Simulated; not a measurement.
```xyz
11

B    -0.4729    1.0535    0.4915
C     0.5186    0.0060   -0.1403
C     0.0412   -1.4470   -0.0665
O    -0.7390    2.2576   -0.0571
H    -0.2865    2.4053   -0.8971
H    -1.0362    0.8340    1.5413
H     0.7867    0.2743   -1.1786
H     1.4570    0.1045    0.4404
H    -0.2003   -1.7327    0.9687
H     0.8010   -2.1516   -0.4369
H    -0.8696   -1.6040   -0.6654
```

These are results of an electronic-structure code, RKS CAM-B3LYP/def2-SVP, not measurements.

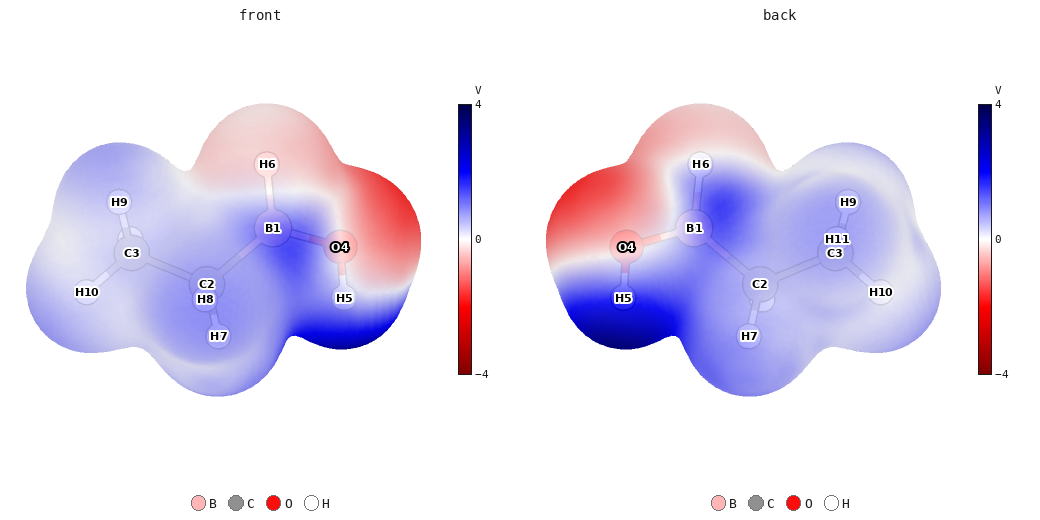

C$_{2}$H$_{7}$BO. The electrostatic potential painted on the density surface at 0.004 e/bohr³, seen from the front and from behind; red is negative and blue positive.

Where is the surface potential most negative and most positive?

Answer. The most negative region (about −1.6 V) lies over O4, the most positive (about +3.3 V) over H5. O4 is a likely acceptor of a hydrogen bond.

Time and hardware: the CAM-B3LYP/def2-SVP relaxation behind this (11 atoms in its input) needed 27 s on 2 threads of Arm Neoverse V1, with a peak memory of 0.2 GiB. The host was shared, so the time is rough. The program was a development build.
